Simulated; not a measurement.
# Thickness series of a HfB2/SiC/TaN junction, part 5 of 8

Wanted: T(E), the conductance and its decay constant for HfB2/SiC/TaN. The lower electrode is HfB2 AlB2(0001), the upper one TaN rock salt(111); the barrier is SiC zinc blende(111) (whole bilayers). In the first transport cell, after relaxation, the nearest pair of electrode and barrier is B–Si at 2.95 Å, along the normal, too long for a bond, at the lower face and N–Si at 1.79 Å, along the normal, at the upper one. A gap without bonds adds to the barrier. All share a net of side 3.097 Å, which strains the lower electrode by -1.7 %, the upper one by -0.9 % and the barrier by +0.0 %, against typed lattice constants near PBE's. The first steps treat the bulk electrodes alone.

PBE DFT, plane waves, PAW files (the session's first sound run).

So far, transmission at the Fermi level (a spin, zone mean): step 5 (transmission over a wide range of energy) 0.0193. Also channels of the lower lead: step 5 0.340.

## (6) Conductance on a fine mesh, atomic planes in the barrier 4, gap between the electrodes 7.31 Å

Level of this step: PBE DFT, plane waves, PAW files; ballistic transmission by layer matching between semi-infinite leads.

System of this step: HfB2/SiC/TaN. The cell holds 42 atoms: 16 B, 7 Hf, 2 C, 2 Si, 8 N and 7 Ta. Its edges and angles: a = 3.097 Å, b = 3.097 Å, c = 63.776 Å, α = 90.0°, β = 90.0°, γ = 120.0°. Regions: left electrode, 23 atoms (16 B and 7 Hf); barrier, 4 atoms (2 C and 2 Si); right electrode, 15 atoms (8 N and 7 Ta). Vacuum lies along c.

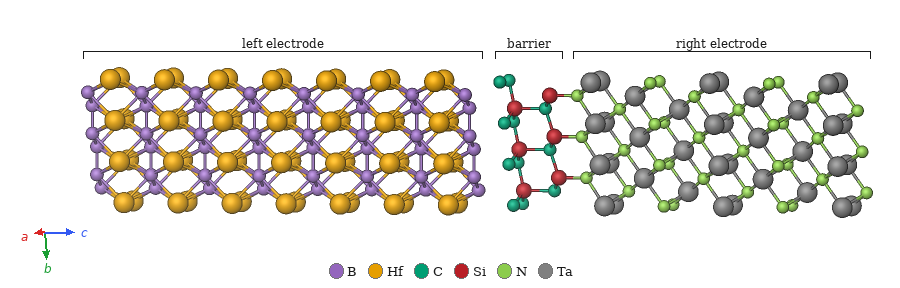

The cell of this step (boron purple, hafnium orange, carbon teal, silicon red, nitrogen green, tantalum grey). Bonds to atoms that aren't drawn are left out. 1×3×1 cells are drawn. Some periodic images of atoms are drawn too.

The conductance needs T(E) within ten thermal energies of the Fermi level, on steps under 1.5 kT, and a finer mesh (30×30), since the current can rest on few wavevectors.

The input, input.yaml:

```yaml
crystal:
  lattice:
    - [3.097, 0.0, 0.0]
    - [-1.5485, 2.6820806755, 0.0]
    - [0.0, 0.0, 63.7760100658]
  atoms:
    - { symbol: B, position: [0.33333333, 0.66666667, 0.1097591397] }
    - { symbol: B, position: [0.66666667, 0.33333333, 0.1097591397] }
    - { symbol: Hf, position: [0.0, 0.0, 0.1373289243] }
    - { symbol: B, position: [0.33333333, 0.66666667, 0.1648987089] }
    - { symbol: B, position: [0.66666667, 0.33333333, 0.1648987089] }
    - { symbol: Hf, position: [0.0, 0.0, 0.1924684935] }
    - { symbol: B, position: [0.33333333, 0.66666667, 0.220038278] }
    - { symbol: B, position: [0.66666667, 0.33333333, 0.220038278] }
    - { symbol: Hf, position: [0.0, 0.0, 0.2476080626] }
    - { symbol: B, position: [0.33333333, 0.66666667, 0.2751778472] }
    - { symbol: B, position: [0.66666667, 0.33333333, 0.2751778472] }
    - { symbol: Hf, position: [0.0, 0.0, 0.3027476318] }
    - { symbol: B, position: [0.33333333, 0.66666667, 0.3303174163] }
    - { symbol: B, position: [0.66666667, 0.33333333, 0.3303174163] }
    - { symbol: Hf, position: [0.0, 0.0, 0.3578872009] }
    - { symbol: B, position: [0.33333333, 0.66666667, 0.3854569855] }
    - { symbol: B, position: [0.66666667, 0.33333333, 0.3854569855] }
    - { symbol: Hf, position: [0.0, 0.0, 0.4130267701] }
    - { symbol: B, position: [0.33333333, 0.66666667, 0.4405965546] }
    - { symbol: B, position: [0.66666667, 0.33333333, 0.4405965546] }
    - { symbol: Hf, position: [0.0, 0.0, 0.4681663392] }
    - { symbol: B, position: [0.33333333, 0.66666667, 0.4943628783] }
    - { symbol: B, position: [0.66666667, 0.33333333, 0.4945024395] }
    - { symbol: C, position: [0.0, 0.0, 0.5346558544] }
    - { symbol: Si, position: [0.33333333, 0.66666667, 0.5406241823] }
    - { symbol: C, position: [0.33333333, 0.66666667, 0.5718459795] }
    - { symbol: Si, position: [0.66666667, 0.33333333, 0.5809817846] }
    - { symbol: "N", position: [0.66666667, 0.33333333, 0.6090342452] }
    - { symbol: Ta, position: [0.0, 0.0, 0.6275125595] }
    - { symbol: "N", position: [0.33333333, 0.66666667, 0.6477224288] }
    - { symbol: Ta, position: [0.66666667, 0.33333333, 0.6679322981] }
    - { symbol: "N", position: [0.0, 0.0, 0.6881421673] }
    - { symbol: Ta, position: [0.33333333, 0.66666667, 0.7083520366] }
    - { symbol: "N", position: [0.66666667, 0.33333333, 0.7285619059] }
    - { symbol: Ta, position: [0.0, 0.0, 0.7487717752] }
    - { symbol: "N", position: [0.33333333, 0.66666667, 0.7689816445] }
    - { symbol: Ta, position: [0.66666667, 0.33333333, 0.7891915138] }
    - { symbol: "N", position: [0.0, 0.0, 0.8094013831] }
    - { symbol: Ta, position: [0.33333333, 0.66666667, 0.8296112524] }
    - { symbol: "N", position: [0.66666667, 0.33333333, 0.8498211217] }
    - { symbol: Ta, position: [0.0, 0.0, 0.870030991] }
    - { symbol: "N", position: [0.33333333, 0.66666667, 0.8902408603] }
kpoints:
  mp_grid: { grid: [12, 12, 1] }
scf:
  occupations: { method: fermi_dirac, width: 0.1 }
  max_iter: 150
hamiltonian:
  xc: pbe
output:
  transmission:
    kmesh: [30, 30]
    e_range: [-0.26, 0.27]
    de: 0.0375
    leads: [[9, 12], [34, 36]]
```

The run is started by

```sh
$ dft run input.yaml --threads 4 --pin off --max-ram 10240MiB --backend cpu --events-out ev --progress --plain --runs-dir out
```

Numbers of over 12 decimals in the logs are rounded to 6 here.

Output:

```text
[...]
Crystal: 42 atoms, lattice volume = 529.749 Å³
Basis set: ecut = 420 eV, 10317 PW (Γ)
Bands: 231, of which v1, the nominal top of the filled ones, is band 189 counted from 1 (188 counted from 0)
Symmetry: 6 space group operations
[...]
k-points: 19 of 144 (time reversal used)
[...]
SCF iter   1: F=—  HF=-186944.829458 eV  |F-HF|=—  |Δ(HF+E_count)|=         —  Δρ=1.08e-2  dr2=9.71e1  ethr=1.77e-3  ⟨swp⟩=7.9  Hψ=21384  notcnv=0  defer=116
[...]
SCF iter  11: F=-186944.464211 eV  HF=-186944.464211 eV  |F-HF|=3.89e-8  |Δ(HF+E_count)|=   1.05e-7  Δρ=2.24e-6  dr2=6.22e-8  ethr=2.65e-11  ⟨swp⟩=17.3  Hψ=17000  notcnv=0
SCF 1 converged in 11 iterations: F = -186944.464211 eV  dr2 = 6.22e-8
[...]
transmission: 423 of 4186 steps passed
transmission: 841 of 4186 steps passed
[...]
transmission: 4186 of 4186 steps passed
SCF converged after 11 iterations
Free energy (F): -186944.464211 eV
[...]
Internal energy: -186944.081463 eV  (E = F + TS)
E sigma→0 (E₀):  -186944.272837 eV
Entropy (-TS):   -0.382749 eV (-9.113 meV/atom)
Fermi energy:    13.663212 eV
[...]
--- Band table (eV; the first three rows and the last of 19) ---
  k-point 0: bands = [... 185 lower, 13.5074, 13.5074, 13.7131, 13.7327, 13.7327, 13.8949, 13.8949, 14.1942, ... 38 higher]
  k-point 1: bands = [... 185 lower, 13.2411, 13.2723, 13.5245, 13.5752, 13.5891, 13.8136, 13.9048, 14.0443, ... 38 higher]
  k-point 2: bands = [... 185 lower, 13.1426, 13.1496, 13.2194, 13.3424, 13.5391, 13.8302, 13.8709, 14.1072, ... 38 higher]
  k-point 18: bands = [... 185 lower, 13.6173, 13.6762, 13.7448, 13.7572, 14.0236, 14.0236, 14.2103, 14.2797, ... 38 higher]
--- Transmission ---
  basis      : 73 plane waves across, 46 finite elements along
  points     : 91, standing for a mesh of 30 x 30
  filling    : by the input's occupations and mesh, since the crystals that have channels conduct as metals do. If one of these is a semiconductor, that mesh has misplaced its level
[...]
filled         : 128.2 meV under the level at which it is neutral
    channels       : 3.144444e-1 a spin
    conductance    : 2.9207e14 S/m² at 300 K; may be off by some 0.0 % by where its bands' edges are placed, 22.2 % from the k-mesh, 12.4 % from the distance to neutral
    slowest decay  : 0.0155 /Å at (0.4000, 0.1333)
[...]
filled         : 27.5 meV under the level at which it is neutral
    channels       : 1.800000e0 a spin
[...]
slowest decay  : 0.0307 /Å at (0.3333, 0.3333)
  junction   : crystal 0 to crystal 1, 20.89 to 47.62 Å
    transmission   : 6.358697e-2 a spin
    conductance    : 6.1155e13 S/m² at 300 K (6.4932e13 on every other point, 6.1355e13 on every other energy)
    error estimate : 0.3 % from the energy spacing and 0.1 % from band edges of the leads and from resonances (wavevectors taken as independent; lower de), 26.6 % from the k-mesh, 74.3 % from the steps of its leads' Hamiltonians or their offsets (lay more layers), 21.3 % from the distance to neutral
    resistance     : 1.4341e-2 Ω µm² beyond half of each lead's own
```

Wall time 2.9 min (4 threads of Arm Neoverse V2, shared host); peak memory 3.6 GiB.

This step gave:

- free energy: -186944.4642 eV
- Fermi energy: 13.66 eV
- transmission at the Fermi level (a spin, zone mean): 0.06359
- channels of the lower lead: 0.3144
- channels of the upper lead: 1.8
- potential step in the lower lead: 63.3 meV
- ballistic conductance of the lower lead: 2.92e14 S/m²
- potential step in the upper lead: 20.6 meV
- ballistic conductance of the upper lead: 1.67e15 S/m²
- junction conductance: 6.12e13 S/m²
- error estimates by source, in the log's order: 0.3, 0.1, 26.6, 74.3, 21.3 %
- resistance-area product beyond the leads: 0.01434 Ω um²

One spin. The transmission, zone mean by energy, zero at the Fermi level:

| energy (eV) | transmission, zone mean |
| --- | --- |
| -0.260 | 0.0406 |
| -0.223 | 0.0415 |
| -0.185 | 0.0461 |
| -0.147 | 0.0515 |
| -0.110 | 0.0515 |
| -0.072 | 0.0646 |
| -0.035 | 0.0654 |
| 0.003 | 0.0636 |
| 0.040 | 0.0681 |
| 0.077 | 0.0757 |
| 0.115 | 0.0866 |
| 0.152 | 0.0792 |
| 0.190 | 0.0642 |
| 0.228 | 0.0748 |
| 0.265 | 0.0659 |

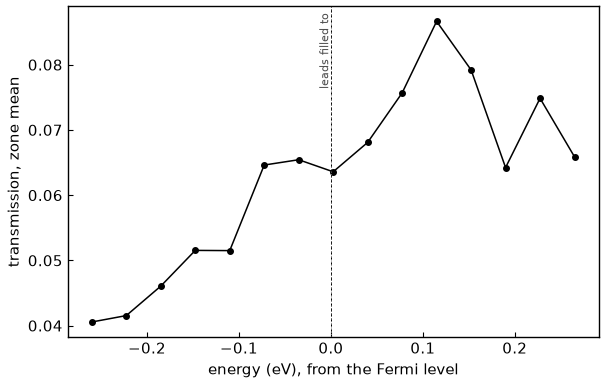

Transmission, zone mean, plotted against energy.

One spin. Table of open channels, zone mean by energy, zero at the Fermi level:

| energy (eV) | lower lead | upper lead |
| --- | --- | --- |
| -0.260 | 0.214 | 1.82 |
| -0.223 | 0.188 | 1.81 |
| -0.185 | 0.188 | 1.82 |
| -0.147 | 0.201 | 1.76 |
| -0.110 | 0.228 | 1.77 |
| -0.072 | 0.268 | 1.79 |
| -0.035 | 0.268 | 1.81 |
| 0.003 | 0.314 | 1.8 |
| 0.040 | 0.368 | 1.78 |
| 0.077 | 0.341 | 1.8 |
| 0.115 | 0.348 | 1.86 |
| 0.152 | 0.334 | 1.90 |
| 0.190 | 0.354 | 1.84 |
| 0.228 | 0.408 | 1.81 |
| 0.265 | 0.408 | 1.79 |

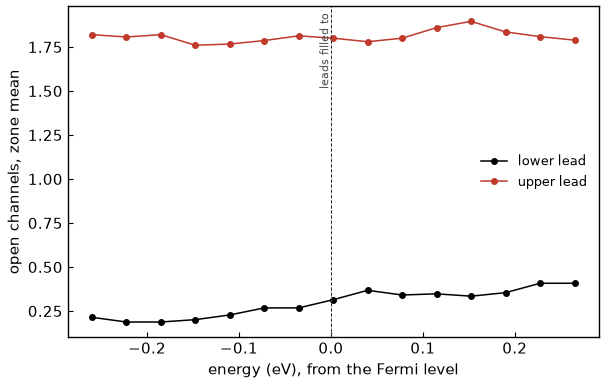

Open channels, zone mean, plotted against energy.

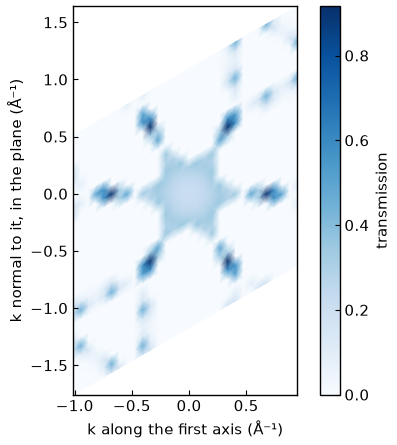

Transmission over k1 and k2. At 0.0025 eV from the Fermi level.

G = 6.1e13 S/m² (1/G = 0.0164 Ω µm²). The largest error estimate is 74 %, from the leads' potential steps. In the worse lead the potential repeats within 63 meV, which the program flags as too much for a lead, so G carries that doubt. By hand, Landauer's formula with T at one energy: G = (e²/h) ΣT / A = 3.874e-5 S × 0.127 / 8.306 Å² = 5.9e13 S/m², with T summed over both spins. The printed value averages T over the Fermi window and is 1.0 times this.

## (7) Conductance on a fine mesh, 44 atoms

System of this step: HfB2/SiC/TaN. The cell holds 44 atoms: 16 B, 7 Hf, 3 C, 3 Si, 8 N and 7 Ta. Cell: a = 3.097 Å, b = 3.097 Å, c = 66.302 Å, α = 90.0°, β = 90.0°, γ = 120.0°. Regions: left electrode, 23 atoms (16 B and 7 Hf); barrier, 6 atoms (3 C and 3 Si); right electrode, 15 atoms (8 N and 7 Ta). Vacuum lies along c.

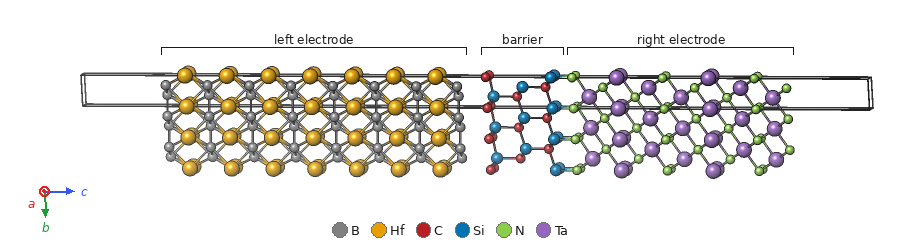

The cell of this step (boron grey, hafnium orange, carbon red, silicon blue, nitrogen green, tantalum purple). Bonds to atoms that aren't drawn are left out. 1×3×1 cells are drawn. Some periodic images of atoms are drawn too.

Barrier layers are added or taken out in the middle, and the relaxed faces stay.

The input, input.yaml:

```yaml
crystal:
  lattice:
    - [3.097, 0.0, 0.0]
    - [-1.5485, 2.6820806755, 0.0]
    - [0.0, 0.0, 66.3016068507]
  atoms:
    - { symbol: B, position: [0.33333333, 0.66666667, 0.105578135] }
    - { symbol: B, position: [0.66666667, 0.33333333, 0.105578135] }
    - { symbol: Hf, position: [0.0, 0.0, 0.1320977164] }
    - { symbol: B, position: [0.33333333, 0.66666667, 0.1586172978] }
    - { symbol: B, position: [0.66666667, 0.33333333, 0.1586172978] }
    - { symbol: Hf, position: [0.0, 0.0, 0.1851368792] }
    - { symbol: B, position: [0.33333333, 0.66666667, 0.2116564605] }
    - { symbol: B, position: [0.66666667, 0.33333333, 0.2116564605] }
    - { symbol: Hf, position: [0.0, 0.0, 0.2381760419] }
    - { symbol: B, position: [0.33333333, 0.66666667, 0.2646956233] }
    - { symbol: B, position: [0.66666667, 0.33333333, 0.2646956233] }
    - { symbol: Hf, position: [0.0, 0.0, 0.2912152047] }
    - { symbol: B, position: [0.33333333, 0.66666667, 0.3177347861] }
    - { symbol: B, position: [0.66666667, 0.33333333, 0.3177347861] }
    - { symbol: Hf, position: [0.0, 0.0, 0.3442543674] }
    - { symbol: B, position: [0.33333333, 0.66666667, 0.3707739488] }
    - { symbol: B, position: [0.66666667, 0.33333333, 0.3707739488] }
    - { symbol: Hf, position: [0.0, 0.0, 0.3972935302] }
    - { symbol: B, position: [0.33333333, 0.66666667, 0.4238131116] }
    - { symbol: B, position: [0.66666667, 0.33333333, 0.4238131116] }
    - { symbol: Hf, position: [0.0, 0.0, 0.450332693] }
    - { symbol: B, position: [0.33333333, 0.66666667, 0.4755313393] }
    - { symbol: B, position: [0.66666667, 0.33333333, 0.4756655843] }
    - { symbol: C, position: [0.0, 0.0, 0.5142894535] }
    - { symbol: Si, position: [0.33333333, 0.66666667, 0.5200304326] }
    - { symbol: C, position: [0.33333333, 0.66666667, 0.5500629122] }
    - { symbol: Si, position: [0.66666667, 0.33333333, 0.5588706622] }
    - { symbol: C, position: [0.66666667, 0.33333333, 0.5881554548] }
    - { symbol: Si, position: [0.0, 0.0, 0.5969432538] }
    - { symbol: "N", position: [0.0, 0.0, 0.6239271249] }
    - { symbol: Ta, position: [0.33333333, 0.66666667, 0.6417015532] }
    - { symbol: "N", position: [0.66666667, 0.33333333, 0.6611415772] }
    - { symbol: Ta, position: [0.0, 0.0, 0.6805816011] }
    - { symbol: "N", position: [0.33333333, 0.66666667, 0.7000216251] }
    - { symbol: Ta, position: [0.66666667, 0.33333333, 0.7194616491] }
    - { symbol: "N", position: [0.0, 0.0, 0.7389016731] }
    - { symbol: Ta, position: [0.33333333, 0.66666667, 0.7583416971] }
    - { symbol: "N", position: [0.66666667, 0.33333333, 0.7777817211] }
    - { symbol: Ta, position: [0.0, 0.0, 0.7972217451] }
    - { symbol: "N", position: [0.33333333, 0.66666667, 0.816661769] }
    - { symbol: Ta, position: [0.66666667, 0.33333333, 0.836101793] }
    - { symbol: "N", position: [0.0, 0.0, 0.855541817] }
    - { symbol: Ta, position: [0.33333333, 0.66666667, 0.874981841] }
    - { symbol: "N", position: [0.66666667, 0.33333333, 0.894421865] }
kpoints:
  mp_grid: { grid: [12, 12, 1] }
scf:
  occupations: { method: fermi_dirac, width: 0.1 }
  max_iter: 150
hamiltonian:
  xc: pbe
output:
  transmission:
    kmesh: [30, 30]
    e_range: [-0.26, 0.27]
    de: 0.0375
    leads: [[9, 12], [36, 38]]
```

Output:

```text
[...]
Crystal: 44 atoms, lattice volume = 550.728 Å³
Basis set: ecut = 420 eV, 10697 PW (Γ)
Bands: 237, of which v1, the nominal top of the filled ones, is band 193 counted from 1 (192 counted from 0)
Symmetry: 6 space group operations
[...]
k-points: 19 of 144 (time reversal used)
[...]
SCF iter   1: F=—  HF=-187832.050680 eV  |F-HF|=—  |Δ(HF+E_count)|=         —  Δρ=1.22e-2  dr2=1.45e2  ethr=1.77e-3  ⟨swp⟩=7.8  Hψ=22277  notcnv=0  defer=125
[...]
SCF iter  12: F=-187831.600976 eV  HF=-187831.600976 eV  |F-HF|=1.11e-8  |Δ(HF+E_count)|=   1.60e-9  Δρ=8.29e-7  dr2=1.75e-8  ethr=2.60e-11  ⟨swp⟩=16.6  Hψ=17915  notcnv=0
SCF 1 converged in 12 iterations: F = -187831.600976 eV  dr2 = 1.75e-8
[...]
transmission: 450 of 4459 steps passed
transmission: 895 of 4459 steps passed
[...]
transmission: 4459 of 4459 steps passed
SCF converged after 12 iterations
Free energy (F): -187831.600976 eV
[...]
Internal energy: -187831.212296 eV  (E = F + TS)
E sigma→0 (E₀):  -187831.406636 eV
Entropy (-TS):   -0.388680 eV (-8.834 meV/atom)
Fermi energy:    13.538368 eV
[...]
--- Band table (eV; the first three rows and the last of 19) ---
  k-point 0: bands = [... 189 lower, 13.3781, 13.3781, 13.6026, 13.6026, 13.6171, 13.7695, 13.7695, 14.0665, ... 40 higher]
  k-point 1: bands = [... 189 lower, 13.1111, 13.1434, 13.4030, 13.4500, 13.4959, 13.6811, 13.7748, 13.9363, ... 40 higher]
  k-point 2: bands = [... 189 lower, 13.0175, 13.0207, 13.0978, 13.2208, 13.4885, 13.6999, 13.7335, 13.9815, ... 40 higher]
  k-point 18: bands = [... 189 lower, 13.4952, 13.5547, 13.6014, 13.6294, 13.8984, 13.8984, 14.0732, 14.1458, ... 40 higher]
--- Transmission ---
  basis      : 73 plane waves across, 49 finite elements along
  points     : 91, standing for a mesh of 30 x 30
[...]
filled         : 125.8 meV under the level at which it is neutral
    channels       : 3.144444e-1 a spin
[...]
slowest decay  : 0.0133 /Å at (0.4000, 0.1333)
[...]
filled         : 27.2 meV under the level at which it is neutral
    channels       : 1.786667e0 a spin
[...]
slowest decay  : 0.0308 /Å at (0.3333, 0.3333)
  junction   : crystal 0 to crystal 1, 20.89 to 50.15 Å
    transmission   : 1.686923e-2 a spin
[...]
resistance     : 5.8971e-2 Ω µm² beyond half of each lead's own
```

Elapsed: 3.2 min, on 4 threads; peak memory 3.8 GiB; 12 min of CPU time.

This step gave:

| Item | Value |
| --- | --- |
| free energy | -187831.6010 eV |
| Fermi energy | 13.54 eV |
| transmission at the Fermi level (a spin, zone mean) | 0.01687 |
| channels of the upper lead | 1.787 |
| potential step in the lower lead | 63.7 meV |
| ballistic conductance of the lower lead | 2.94e14 S/m² |
| potential step in the upper lead | 20.9 meV |
| junction conductance | 1.64e13 S/m² |
| error estimates by source, in the log's order | 3.2, 1, 25.5, 78.5, 22.5 % |
| resistance-area product beyond the leads | 0.05897 Ω um² |

One spin. Table of transmission, zone mean by energy, zero at the Fermi level:

| energy (eV) | transmission, zone mean |
| --- | --- |
| -0.260 | 0.0136 |
| -0.223 | 0.0134 |
| -0.185 | 0.0137 |
| -0.147 | 0.0152 |
| -0.110 | 0.0147 |
| -0.072 | 0.0146 |
| -0.035 | 0.0160 |
| 0.003 | 0.0169 |
| 0.040 | 0.0207 |
| 0.077 | 0.0201 |
| 0.115 | 0.0296 |
| 0.152 | 0.0178 |
| 0.190 | 0.0142 |
| 0.228 | 0.0157 |
| 0.265 | 0.0139 |

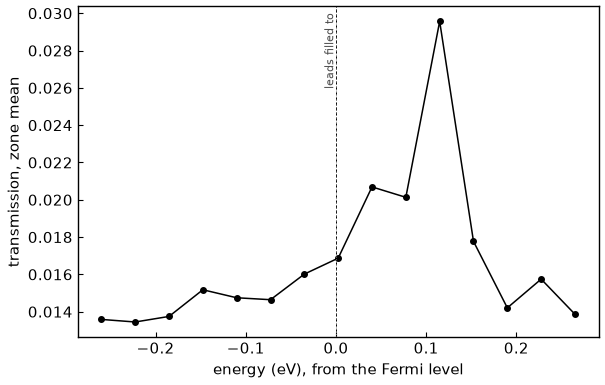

Transmission, zone mean, plotted against energy.

One spin. Table of open channels, zone mean by energy, zero at the Fermi level:

| energy (eV) | lower lead | upper lead |
| --- | --- | --- |
| -0.260 | 0.214 | 1.82 |
| -0.223 | 0.188 | 1.81 |
| -0.185 | 0.188 | 1.82 |
| -0.147 | 0.214 | 1.76 |
| -0.110 | 0.228 | 1.77 |
| -0.072 | 0.268 | 1.79 |
| -0.035 | 0.268 | 1.81 |
| 0.003 | 0.314 | 1.79 |
| 0.040 | 0.368 | 1.79 |
| 0.077 | 0.341 | 1.8 |
| 0.115 | 0.348 | 1.86 |
| 0.152 | 0.334 | 1.90 |
| 0.190 | 0.354 | 1.83 |
| 0.228 | 0.408 | 1.81 |
| 0.265 | 0.408 | 1.79 |

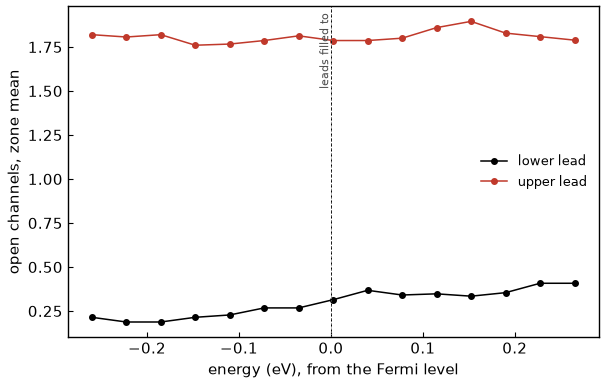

Open channels, zone mean against energy.

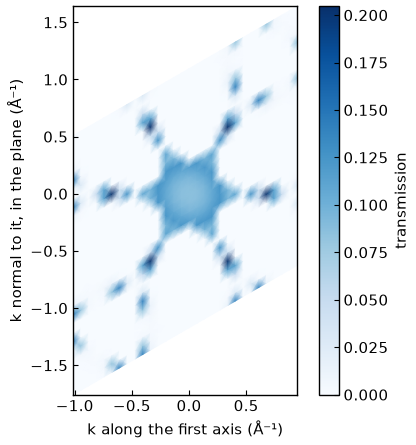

Transmission over k1 and k2. At 0.0025 eV from the Fermi level.

G = 1.6e13 S/m² (1/G = 0.0610 Ω µm²), 0.27 times the step before of this kind. The largest error estimate is 78 %, from the leads' potential steps. In the worse lead the potential repeats within 64 meV, which the program flags as too much for a lead, so G carries that doubt.

[end of part 5 of 8]

[Logs are printed without paths, hosts, clocks, repeated set-up lines and the standing remarks that a program may print on its own settings, such as how far it seeks lower states.]

[Hosts, paths, dates, database ids (printed as entryN), source tags and the programs' standing remarks are cut or masked in the printed files.]
